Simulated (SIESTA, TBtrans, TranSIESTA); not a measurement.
# Green-function transport: two K(100) faces with their outer planes 3.2 Å apart, part 3 of 5

How does two K(100) faces with their outer planes 3.2 Å apart carry current as the voltage rises? The current runs along the third cell vector; the first and last atoms are layers of the leads.

SIESTA 5.4.2, TranSIESTA 5.4.2 and TBtrans 5.4.2; PBEsol, numerical atomic orbitals (SZP), PseudoDojo norm-conserving files converted to PSML; Green functions with half-infinite leads (the session's first sound run).

So far, transmission at the Fermi level: step 4 (T(E) at 0 V, case first run) 1.14. Also open channels of the lead: step 4 1.21.

### Step 6. Transmission and current under bias, case first run, bias 0.25 V

This step: PBEsol, numerical atomic orbitals (SZP), PseudoDojo norm-conserving files converted to PSML; open system by non-equilibrium Green functions (TBtrans 5.4.2).

The transmission is formed anew from the Hamiltonian under bias, and the current is its integral weighted by the difference of the leads' Fermi functions.

The input, TBT.fdf:

```
TS.Voltage 0.25 eV
%block TBT.k
  10 0 0 0.0
  0 10 0 0.0
  0 0 1 0.0
%endblock TBT.k
%block TBT.Contour.line
  from -1.02 eV to 1.02 eV
  delta 0.04 eV
  method mid-rule
%endblock TBT.Contour.line
TBT.T.Bulk true
TBT.DOS.Gf true
TBT.T.Eig 0
TBT.Elecs.Eta 0.0001 eV
%include DEV.fdf
```

Command:

```console
> OMP_NUM_THREADS=1 mpirun -n 4 tbtrans TBT.fdf > main.tbt0.25.out
```

Log:

```text
[set-up: chosen lines alone; mixer, timer, moment and ruler lines and repeats of a warning are left out throughout]
                           *  WELCOME TO TBtrans  *
reinit: Reading from file TBT.fdf
reinit: System Label: DEV
tbt: Number of transport k-points = 52
tbt: Electronic temperature (reference)             =  300.0000 K
tbt: Voltage                                        =    0.2500 Volts
tbt:           >> Electrodes <<
tbt: >> Left
tbt:   Chemical shift                               =    0.125000 eV
tbt:   Electronic temperature                       =  300.000000 K
tbt:   Electrode self-energy imaginary Eta          =  0.1000E-03 eV
tbt: >> Right
tbt:   Chemical shift                               =   -0.125000 eV
tbt:   Electronic temperature                       =  300.000000 K
tbt:   Electrode self-energy imaginary Eta          =  0.1000E-03 eV
ts:              >> TBtrans contour <<
 Left principal cell is perfect!
 Right principal cell is perfect!
Region (4): [A]-device
  [ 5 -- 8 ]
  [ 1 -- 4 ]
  [ 5 -- 8 ]
  [ 9 -- 12 ]
  [ 5 -- 8 ]
Region (2): [TRI] device region
tbt: [memory] sum of electrode and sparse: 594.500 kB
tbt: Estimated file size of DEV.TBT.nc: 1.006 MB
[...]
Currents (ensure entire Fermi function window):
Left -> Right, V [V] / I [A]: 0.250000     V / 0.105616E-04 A
Left -> Right, V [V] / P [W]: 0.250000     V / -.126995E-05 W
```

Wall time 5 s (4 MPI ranks of Arm Neoverse V1, shared host); peak memory 0.18 GiB.

This step gave:

```
transmission at the Fermi level : 1.064
current                         : 2.11e-5 A, both spins
```

One spin; bias 0.25 V. Transmission against energy, zero at the mean Fermi level:

| energy (eV) | transmission |
| --- | --- |
| -1.000 | 0.580 |
| -0.840 | 0.661 |
| -0.680 | 0.665 |
| -0.520 | 0.861 |
| -0.400 | 0.861 |
| -0.240 | 0.942 |
| -0.080 | 1.06 |
| 0.000 | 1.06 |
| 0.080 | 1.18 |
| 0.240 | 1.26 |
| 0.400 | 1.34 |
| 0.520 | 1.36 |
| 0.680 | 1.09 |
| 0.800 | 1.18 |
| 0.840 | 1.15 |
| 0.960 | 1.01 |
| 1.000 | 0.849 |

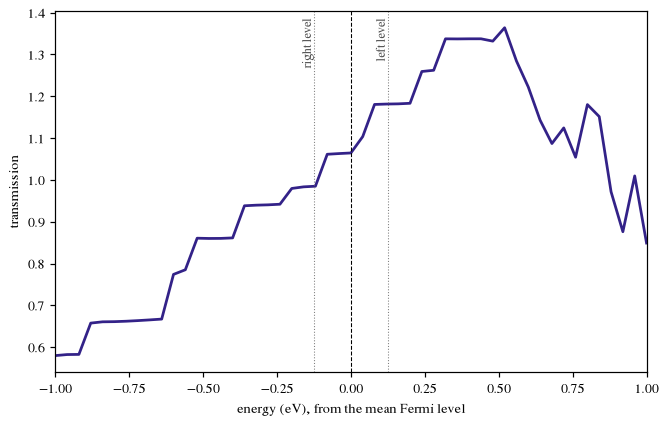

Transmission against energy.

The current is 21.1 μA for both spins, so I/V is 1.09 G0. TBtrans prints one spin, half of that. By hand: Landauer's sum over the window from -0.125 to 0.125 eV: T at five even points is 0.985, 1.06, 1.06, 1.15, 1.18, Simpson's rule gives a mean of 1.09, and I ≈ 77.48 µS × 1.09 × 0.25 V = 21.2 μA, with sharp Fermi edges.

### Step 7. Self-consistent junction under bias, case first run, bias 0.5 V

This step: PBEsol, numerical atomic orbitals (SZP), PseudoDojo norm-conserving files converted to PSML; open system by non-equilibrium Green functions (TranSIESTA 5.4.2).

The bias moves on to 0.5 V from the last converged density.

The input, DEV.fdf:

```
SystemLabel DEV
NumberOfAtoms 12
NumberOfSpecies 1
%block ChemicalSpeciesLabel
  1 19 K
%endblock ChemicalSpeciesLabel
LatticeConstant 1.0 Ang
%block LatticeVectors
  5.280000 0.000000 0.000000
  0.000000 5.280000 0.000000
  0.000000 0.000000 32.240000
%endblock LatticeVectors
AtomicCoordinatesFormat Ang
%block AtomicCoordinatesAndAtomicSpecies
  0.000000 0.000000 1.320000 1
  2.640000 2.640000 3.960000 1
  0.000000 0.000000 6.600000 1
  2.640000 2.640000 9.240000 1
  0.000000 0.000000 11.880000 1
  2.640000 2.640000 14.520000 1
  0.000000 0.000000 17.720000 1
  2.640000 2.640000 20.360000 1
  0.000000 0.000000 23.000000 1
  2.640000 2.640000 25.640000 1
  0.000000 0.000000 28.280000 1
  2.640000 2.640000 30.920000 1
%endblock AtomicCoordinatesAndAtomicSpecies
XC.Functional GGA
XC.Authors PBEsol
PAO.BasisSize SZP
PAO.EnergyShift 0.01 Ry
PAO.SplitNorm 0.15
Mesh.Cutoff 300 Ry
ElectronicTemperature 300 K
Spin non-polarized
MaxSCFIterations 120
SCF.MustConverge true
SCF.DM.Tolerance 0.002
SCF.H.Tolerance 0.03 eV
TS.SCF.DM.Tolerance 0.0001
TS.SCF.H.Tolerance 3.675e-04 Ry
SCF.Mixer.Method Pulay
SCF.Mixer.Weight 0.05
SCF.Mixer.History 4
WriteMullikenPop 1
%block kgrid.MonkhorstPack
  6 0 0 0.0
  0 6 0 0.0
  0 0 2 0.0
%endblock kgrid.MonkhorstPack
%block TS.Elecs
  Left
  Right
%endblock TS.Elecs
%block TS.Elec.Left
  HS ELEC.TSHS
  DM-init bulk
  chemical-potential Left
  semi-inf-direction -A3
  electrode-position 1
  bulk true
  Eta 0.0001 eV
  Out-of-core true
  tbt.Out-of-core false
%endblock TS.Elec.Left
%block TS.Elec.Right
  HS ELEC.TSHS
  DM-init bulk
  chemical-potential Right
  semi-inf-direction +A3
  electrode-position end -1
  bulk true
  Eta 0.0001 eV
  Out-of-core true
  tbt.Out-of-core false
%endblock TS.Elec.Right
%block TS.ChemPots
  Left
  Right
%endblock TS.ChemPots
%block TS.ChemPot.Left
  mu V/2
  contour.eq
    begin
      C-Left
      T-Left
    end
%endblock TS.ChemPot.Left
%block TS.Contour.C-Left
  part circle
  from -60.0 eV + V/2 to -10 kT + V/2
  points 40
  method g-legendre
%endblock TS.Contour.C-Left
%block TS.Contour.T-Left
  part tail
  from prev to inf
  points 10
  method g-fermi
%endblock TS.Contour.T-Left
%block TS.ChemPot.Right
  mu -V/2
  contour.eq
    begin
      C-Right
      T-Right
    end
%endblock TS.ChemPot.Right
%block TS.Contour.C-Right
  part circle
  from -60.0 eV - V/2 to -10 kT - V/2
  points 40
  method g-legendre
%endblock TS.Contour.C-Right
%block TS.Contour.T-Right
  part tail
  from prev to inf
  points 10
  method g-fermi
%endblock TS.Contour.T-Right
TS.Elecs.Neglect.Principal true
TS.Contours.Eq.Pole 2.5 eV
%block TS.Contours.nEq
  neq
%endblock TS.Contours.nEq
%block TS.Contour.nEq.neq
  part line
  from -|V|/2 - 5 kT to |V|/2 + 5 kT
  delta 0.02 eV
  method mid-rule
%endblock TS.Contour.nEq.neq
Diag.ParallelOverK true
SaveElectrostaticPotential true
DM.UseSaveDM true
SolutionMethod transiesta
TS.Voltage 0.5 eV
TS.SCF.dQ.Converge false
TS.Contours.nEq.Eta 0.005 eV
```

Command:

```console
> OMP_NUM_THREADS=1 mpirun -n 4 siesta DEV.fdf > main.scf0.5.out
```

Log:

```text
[...]
initatomlists: Number of atoms, orbitals, and projectors:     12    96   216
siesta: k-grid: Number of k-points = 46
ts: Voltage                                         =    0.5000 Volts
Attempting to read DM, EDM from TSDE file... Succeeded...
InitMesh: MESH = 60 x 60 x 360 = 1296000
[...]
iscf     Eharris(eV)        E_KS(eV)     FreeEng(eV)     dDmax    Ef(eV) dHmax(eV)
[...]
ts-scf:   13   -12931.422402   -12931.432836   -12931.432836  0.000802 -2.801540  0.004963
ts-q:    35.773    35.734     0.240    35.734     0.253  0.739E-03
[...]
ts-scf:   15   -12931.429859   -12931.432391   -12931.432391  0.000147 -2.801540  0.002688
ts-q:    35.774    35.734     0.240    35.734     0.253  0.613E-03
ts-scf:   16   -12931.432143   -12931.432264   -12931.432264  0.000070 -2.801540  0.001852
[...]
SCF Convergence by DM+H criterion
max |DM_out - DM_in|         :     0.0000701118
max |H_out - H_in|      (eV) :     0.0018521405
     Q(TS) - Q(dev)          :     0.0006133107
SCF cycle converged after 16 iterations
Total charge                  [Q]  :    108.00061
Excess charge                [dQ]  :  6.13311E-04
siesta:         Total =   -9786.510751
siesta:         Fermi =      -2.801540
Job completed
```

Wall time 31 s (4 MPI ranks); peak memory 1 GiB.

Electrostatic, planar mean. The potential energy less that at 0 V, bias 0.5 V by z:

| z (Å) | potential energy less that at 0 V, bias 0.5 V (eV) |
| --- | --- |
| 0.0 | 0.250 |
| 2.5 | 0.257 |
| 5.0 | 0.262 |
| 7.5 | 0.264 |
| 10.0 | 0.175 |
| 12.5 | 0.00350 |
| 15.0 | -0.00914 |
| 17.5 | -0.0772 |
| 20.0 | -0.140 |
| 22.5 | -0.248 |
| 25.0 | -0.282 |
| 27.5 | -0.270 |
| 30.0 | -0.259 |

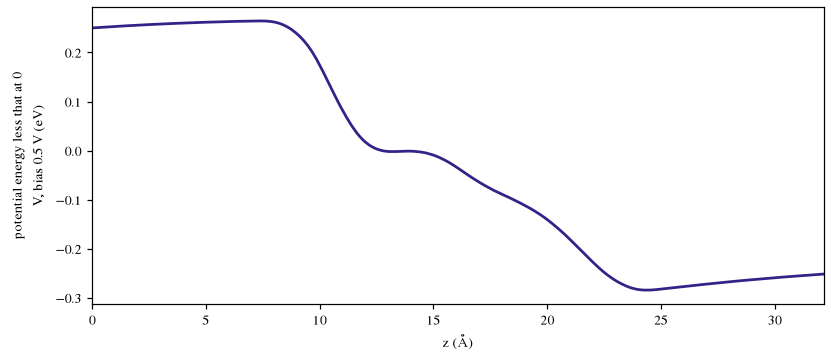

Potential energy less that at 0 V, bias 0.5 V against z.

The open region is not held to a fixed charge; it ends 6.1e-4 electron over neutrality, which is small. Over a third of the bias falls in the electrode layers or within 2 Å of them; a longer scattering region was not tried.

### Step 8. Transmission and current under bias, case first run, bias 0.5 V

This step: PBEsol, numerical atomic orbitals (SZP), PseudoDojo norm-conserving files converted to PSML; open system by non-equilibrium Green functions (TBtrans 5.4.2).

TBT.fdf: that of step 6 with these lines changed.

```diff
@@ -1,2 +1,2 @@
-TS.Voltage 0.25 eV
+TS.Voltage 0.5 eV
 %block TBT.k
```

Command:

```console
> OMP_NUM_THREADS=1 mpirun -n 4 tbtrans TBT.fdf > main.tbt0.5.out
```

Log:

```text
[set-up: chosen lines alone; mixer, timer, moment and ruler lines and repeats of a warning are left out throughout]
                           *  WELCOME TO TBtrans  *
reinit: Reading from file TBT.fdf
reinit: System Label: DEV
tbt: Number of transport k-points = 52
tbt: Electronic temperature (reference)             =  300.0000 K
tbt: Voltage                                        =    0.5000 Volts
tbt:           >> Electrodes <<
tbt: >> Left
tbt:   Chemical shift                               =    0.250000 eV
tbt:   Electronic temperature                       =  300.000000 K
[...]
tbt:   Chemical shift                               =   -0.250000 eV
tbt:   Electronic temperature                       =  300.000000 K
tbt:   Electrode self-energy imaginary Eta          =  0.1000E-03 eV
ts:              >> TBtrans contour <<
 Left principal cell is perfect!
 Right principal cell is perfect!
Region (4): [A]-device
  [ 5 -- 8 ]
  [ 1 -- 4 ]
  [ 5 -- 8 ]
  [ 9 -- 12 ]
  [ 5 -- 8 ]
Region (2): [TRI] device region
tbt: [memory] sum of electrode and sparse: 594.500 kB
tbt: Estimated file size of DEV.TBT.nc: 1.006 MB
[...]
Currents (ensure entire Fermi function window):
Left -> Right, V [V] / I [A]: 0.500000     V / 0.196636E-04 A
Left -> Right, V [V] / P [W]: 0.500000     V / -.467513E-05 W
```

The job ended after 4.9 s (4 MPI ranks; peak memory 0.18 GiB).

One spin; bias 0.5 V. Transmission against energy, zero at the mean Fermi level:

| energy (eV) | transmission |
| --- | --- |
| -1.000 | 0.447 |
| -0.880 | 0.562 |
| -0.760 | 0.637 |
| -0.640 | 0.656 |
| -0.520 | 0.665 |
| -0.400 | 0.844 |
| -0.280 | 0.855 |
| -0.160 | 0.933 |
| -0.040 | 0.977 |
| 0.000 | 0.981 |
| 0.040 | 1.05 |
| 0.160 | 1.09 |
| 0.280 | 1.17 |
| 0.360 | 1.22 |
| 0.400 | 1.19 |
| 0.520 | 1.06 |
| 0.640 | 1.08 |
| 0.720 | 1.21 |
| 0.760 | 1.11 |
| 0.880 | 0.981 |
| 1.000 | 0.894 |

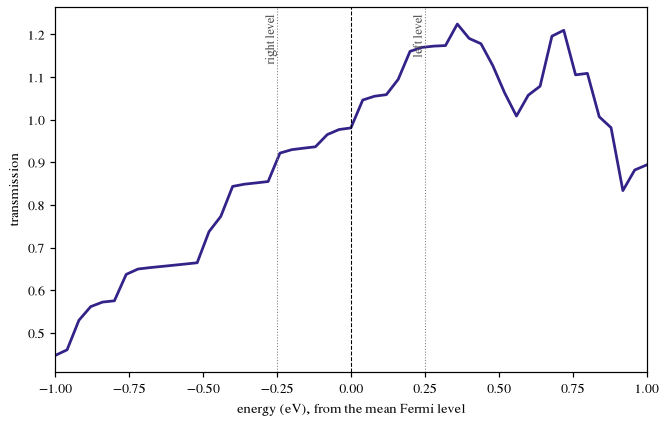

Transmission against energy.

The current is 39.3 μA for both spins, so I/V is 1.02 G0. TBtrans prints one spin, half of that.

### Step 9. The open system under bias, case first run, bias 0.75 V

This step: PBEsol, numerical atomic orbitals (SZP), PseudoDojo norm-conserving files converted to PSML; open system by non-equilibrium Green functions (TranSIESTA 5.4.2).

The bias moves on to 0.75 V from the last converged density.

DEV.fdf: that of step 7 with these lines changed.

```diff
@@ -135,3 +135,3 @@
 SolutionMethod transiesta
-TS.Voltage 0.5 eV
+TS.Voltage 0.75 eV
 TS.SCF.dQ.Converge false
```

Command:

```console
> OMP_NUM_THREADS=1 mpirun -n 4 siesta DEV.fdf > main.scf0.75.out
```

Log:

```text
[...]
initatomlists: Number of atoms, orbitals, and projectors:     12    96   216
siesta: k-grid: Number of k-points = 46
ts: Voltage                                         =    0.7500 Volts
Attempting to read DM, EDM from TSDE file... Succeeded...
InitMesh: MESH = 60 x 60 x 360 = 1296000
[...]
iscf     Eharris(eV)        E_KS(eV)     FreeEng(eV)     dDmax    Ef(eV) dHmax(eV)
[...]
ts-scf:   10   -12931.481621   -12931.507366   -12931.507366  0.001453 -2.801540  0.012655
ts-q:    35.813    35.734     0.207    35.734     0.244 -0.168E-02
[...]
ts-scf:   12   -12931.500018   -12931.502801   -12931.502801  0.000132 -2.801540  0.005207
ts-q:    35.813    35.734     0.207    35.734     0.244 -0.202E-02
ts-scf:   13   -12931.502087   -12931.502438   -12931.502438  0.000081 -2.801540  0.003455
[...]
SCF Convergence by DM+H criterion
max |DM_out - DM_in|         :     0.0000810974
max |H_out - H_in|      (eV) :     0.0034550494
     Q(TS) - Q(dev)          :    -0.0020205766
SCF cycle converged after 13 iterations
Total charge                  [Q]  :    107.99798
Excess charge                [dQ]  : -2.02058E-03
siesta:         Total =   -9786.580925
siesta:         Fermi =      -2.801540
Job completed
```

Run time: 28 s. Hardware: 4 MPI ranks; peak memory 1 GiB.

Electrostatic, planar mean. Potential energy less that at 0 V, bias 0.75 V against z:

| z (Å) | potential energy less that at 0 V, bias 0.75 V (eV) |
| --- | --- |
| 0 | 0.375 |
| 2 | 0.379 |
| 4 | 0.380 |
| 6 | 0.378 |
| 8 | 0.367 |
| 10 | 0.198 |
| 12 | -0.0963 |
| 14 | -0.0957 |
| 16 | -0.0895 |
| 18 | -0.149 |
| 20 | -0.233 |
| 22 | -0.352 |
| 24 | -0.424 |
| 26 | -0.412 |
| 28 | -0.397 |
| 30 | -0.386 |
| 32 | -0.378 |

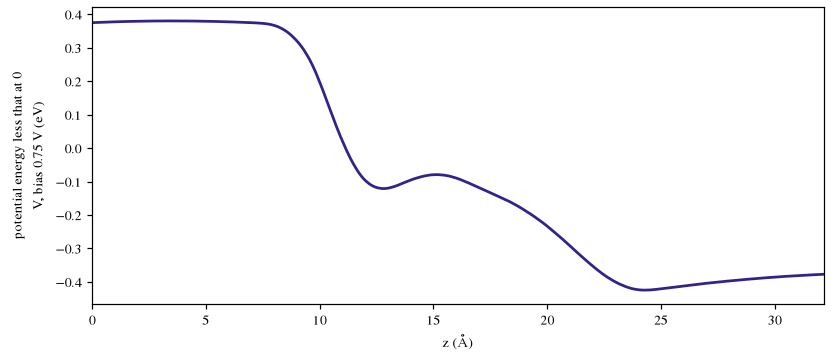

Potential energy less that at 0 V, bias 0.75 V against z.

The open region is not held to a fixed charge; it ends 0.0020 electron under neutrality, which is small. Over a third of the bias falls in the electrode layers or within 2 Å of them; a longer scattering region was not tried.

### Step 10. Transmission and current under bias, case first run, bias 0.75 V

This step: PBEsol, numerical atomic orbitals (SZP), PseudoDojo norm-conserving files converted to PSML; open system by non-equilibrium Green functions (TBtrans 5.4.2).

TBT.fdf: that of step 8 with these lines changed.

```diff
@@ -1,2 +1,2 @@
-TS.Voltage 0.5 eV
+TS.Voltage 0.75 eV
 %block TBT.k
```

Command:

```console
> OMP_NUM_THREADS=1 mpirun -n 4 tbtrans TBT.fdf > main.tbt0.75.out
```

Log:

```text
[set-up: chosen lines alone; mixer, timer, moment and ruler lines and repeats of a warning are left out throughout]
                           *  WELCOME TO TBtrans  *
reinit: Reading from file TBT.fdf
reinit: System Label: DEV
tbt: Number of transport k-points = 52
tbt: Electronic temperature (reference)             =  300.0000 K
tbt: Voltage                                        =    0.7500 Volts
tbt:           >> Electrodes <<
tbt: >> Left
tbt:   Chemical shift                               =    0.375000 eV
tbt:   Electronic temperature                       =  300.000000 K
[...]
tbt:   Chemical shift                               =   -0.375000 eV
tbt:   Electronic temperature                       =  300.000000 K
tbt:   Electrode self-energy imaginary Eta          =  0.1000E-03 eV
ts:              >> TBtrans contour <<
 Left principal cell is perfect!
 Right principal cell is perfect!
Region (4): [A]-device
  [ 5 -- 8 ]
  [ 1 -- 4 ]
  [ 5 -- 8 ]
  [ 9 -- 12 ]
  [ 5 -- 8 ]
Region (2): [TRI] device region
tbt: [memory] sum of electrode and sparse: 594.500 kB
tbt: Estimated file size of DEV.TBT.nc: 1.006 MB
[...]
Currents (ensure entire Fermi function window):
Left -> Right, V [V] / I [A]: 0.750000     V / 0.261726E-04 A
Left -> Right, V [V] / P [W]: 0.750000     V / -.924638E-05 W
```

It took 4.9 s on 4 MPI ranks; peak memory 0.19 GiB.

One spin; bias 0.75 V. The transmission by energy, zero at the mean Fermi level:

| energy (eV) | transmission |
| --- | --- |
| -1.000 | 0.386 |
| -0.840 | 0.440 |
| -0.680 | 0.552 |
| -0.520 | 0.639 |
| -0.400 | 0.659 |
| -0.240 | 0.812 |
| -0.080 | 0.899 |
| 0.000 | 0.922 |
| 0.080 | 0.959 |
| 0.200 | 1.03 |
| 0.240 | 1.02 |
| 0.400 | 0.913 |
| 0.520 | 0.950 |
| 0.600 | 1.11 |
| 0.680 | 1.05 |
| 0.840 | 1.05 |
| 0.920 | 1.19 |
| 1.000 | 1.17 |

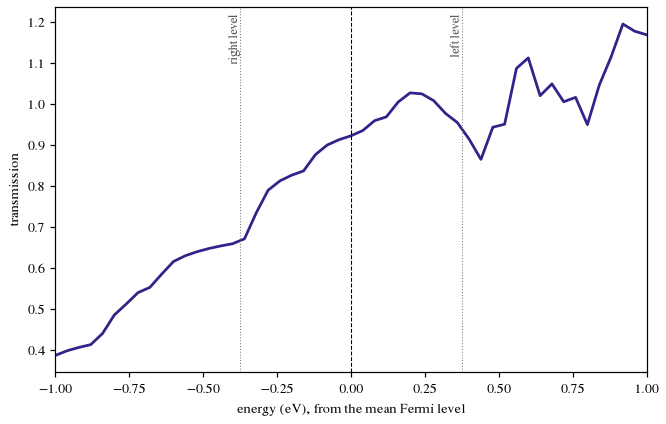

Transmission, plotted against energy.

The current is 52.3 μA for both spins, so I/V is 0.901 G0. TBtrans prints one spin, half of that.

### Step 11. Transmission and current under bias, case first run, bias 1 V

The self-consistent run for this step, of the same form as before, is left out; it ended after 13 cycles with 0.0056 electron out of balance.

TBT.fdf: that of step 10 with these lines changed.

```diff
@@ -1,2 +1,2 @@
-TS.Voltage 0.75 eV
+TS.Voltage 1.0 eV
 %block TBT.k
```

Command:

```console
> OMP_NUM_THREADS=1 mpirun -n 4 tbtrans TBT.fdf > main.tbt1.out
```

Log:

```text
[set-up: chosen lines alone; mixer, timer, moment and ruler lines and repeats of a warning are left out throughout]
                           *  WELCOME TO TBtrans  *
reinit: Reading from file TBT.fdf
reinit: System Label: DEV
tbt: Number of transport k-points = 52
tbt: Electronic temperature (reference)             =  300.0000 K
tbt: Voltage                                        =    1.0000 Volts
tbt:           >> Electrodes <<
tbt: >> Left
tbt:   Chemical shift                               =    0.500000 eV
tbt:   Electronic temperature                       =  300.000000 K
[...]
tbt:   Chemical shift                               =   -0.500000 eV
tbt:   Electronic temperature                       =  300.000000 K
tbt:   Electrode self-energy imaginary Eta          =  0.1000E-03 eV
ts:              >> TBtrans contour <<
 Left principal cell is perfect!
 Right principal cell is perfect!
Region (4): [A]-device
  [ 5 -- 8 ]
  [ 1 -- 4 ]
  [ 5 -- 8 ]
  [ 9 -- 12 ]
  [ 5 -- 8 ]
Region (2): [TRI] device region
tbt: [memory] sum of electrode and sparse: 594.500 kB
tbt: Estimated file size of DEV.TBT.nc: 1.006 MB
[...]
Currents (ensure entire Fermi function window):
Left -> Right, V [V] / I [A]:  1.00000     V / 0.309278E-04 A
Left -> Right, V [V] / P [W]:  1.00000     V / -.143160E-04 W
```

Run time: 4.8 s. Hardware: 4 MPI ranks; peak memory 0.19 GiB.

One spin; bias 1 V. Transmission against energy, zero at the mean Fermi level:

| energy (eV) | transmission |
| --- | --- |
| -1.000 | 0.317 |
| -0.840 | 0.397 |
| -0.680 | 0.478 |
| -0.520 | 0.571 |
| -0.400 | 0.640 |
| -0.240 | 0.667 |
| -0.080 | 0.823 |
| 0.000 | 0.868 |
| 0.080 | 0.909 |
| 0.240 | 0.835 |
| 0.400 | 0.897 |
| 0.480 | 1.01 |
| 0.520 | 0.928 |
| 0.680 | 0.894 |
| 0.840 | 1.14 |
| 0.920 | 1.24 |
| 1.000 | 1.21 |

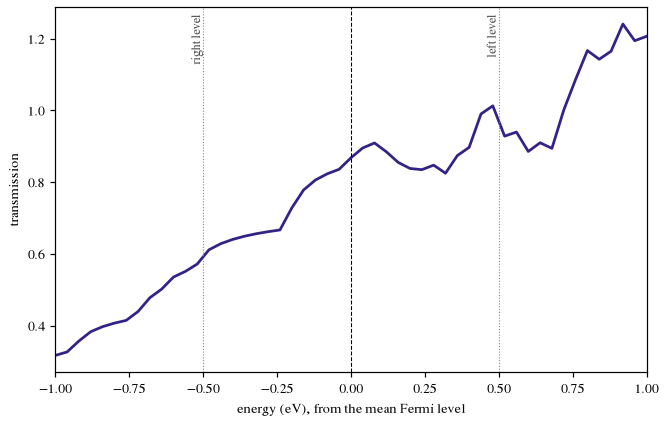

Transmission, plotted against energy.

The current is 61.9 μA for both spins, so I/V is 0.798 G0. TBtrans prints one spin, half of that.

### Step 12. Transmission and current under bias, case first run, bias 1.25 V

The self-consistent run for this step, of the same form as before, is left out; it ended after 16 cycles with 0.0092 electron out of balance.

TBT.fdf: that of step 11 with these lines changed.

```diff
@@ -1,2 +1,2 @@
-TS.Voltage 1.0 eV
+TS.Voltage 1.25 eV
 %block TBT.k
```

Command:

```console
> OMP_NUM_THREADS=1 mpirun -n 4 tbtrans TBT.fdf > main.tbt1.25.out
```

Log:

```text
[set-up: chosen lines alone; mixer, timer, moment and ruler lines and repeats of a warning are left out throughout]
                           *  WELCOME TO TBtrans  *
reinit: Reading from file TBT.fdf
reinit: System Label: DEV
tbt: Number of transport k-points = 52
tbt: Electronic temperature (reference)             =  300.0000 K
tbt: Voltage                                        =    1.2500 Volts
tbt:           >> Electrodes <<
tbt: >> Left
tbt:   Chemical shift                               =    0.625000 eV
tbt:   Electronic temperature                       =  300.000000 K
[...]
tbt:   Chemical shift                               =   -0.625000 eV
tbt:   Electronic temperature                       =  300.000000 K
tbt:   Electrode self-energy imaginary Eta          =  0.1000E-03 eV
ts:              >> TBtrans contour <<
 Left principal cell is perfect!
 Right principal cell is perfect!
Region (4): [A]-device
  [ 5 -- 8 ]
  [ 1 -- 4 ]
  [ 5 -- 8 ]
  [ 9 -- 12 ]
  [ 5 -- 8 ]
Region (2): [TRI] device region
tbt: [memory] sum of electrode and sparse: 594.500 kB
tbt: Estimated file size of DEV.TBT.nc: 1.006 MB
[...]
Currents (ensure entire Fermi function window):
Left -> Right, V [V] / I [A]:  1.25000     V / 0.342010E-04 A
Left -> Right, V [V] / P [W]:  1.25000     V / -.193633E-04 W
```

The job ended after 4.9 s (4 MPI ranks; peak memory 0.2 GiB).

One spin; bias 1.25 V. Table of transmission by energy, zero at the mean Fermi level:

| energy (eV) | transmission |
| --- | --- |
| -1.000 | 0.245 |
| -0.880 | 0.325 |
| -0.760 | 0.390 |
| -0.640 | 0.421 |
| -0.520 | 0.508 |
| -0.400 | 0.570 |
| -0.280 | 0.648 |
| -0.160 | 0.667 |
| -0.040 | 0.778 |
| 0.000 | 0.781 |
| 0.040 | 0.746 |
| 0.160 | 0.756 |
| 0.280 | 0.790 |
| 0.320 | 0.872 |
| 0.400 | 0.836 |
| 0.520 | 0.795 |
| 0.640 | 0.956 |
| 0.760 | 1.11 |
| 0.880 | 1.15 |
| 1.000 | 1.19 |

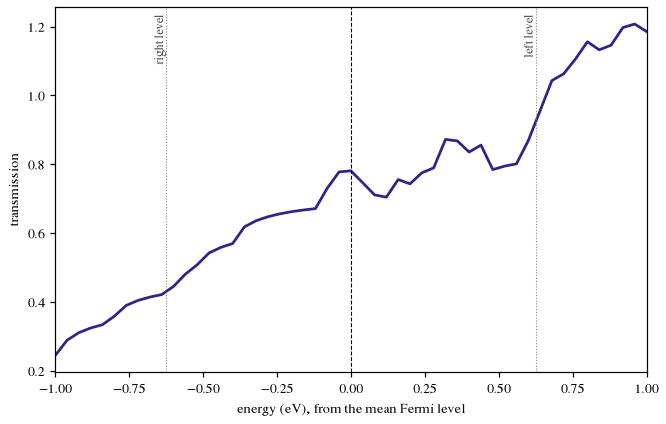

Transmission, plotted against energy.

The current is 68.4 μA for both spins, so I/V is 0.706 G0. TBtrans prints one spin, half of that.

(Continued in part 4 of 5.)

[Logs are printed without paths, hosts, clocks, repeated set-up lines and the standing remarks that a program may print on its own settings, such as how far it seeks lower states.]

[Hosts, paths, dates, database ids (printed as entryN), source tags and the programs' standing remarks are cut or masked in the printed files.]

[The hand estimate by Mott's formula is printed only where it lies within 25 % of the full integral.]
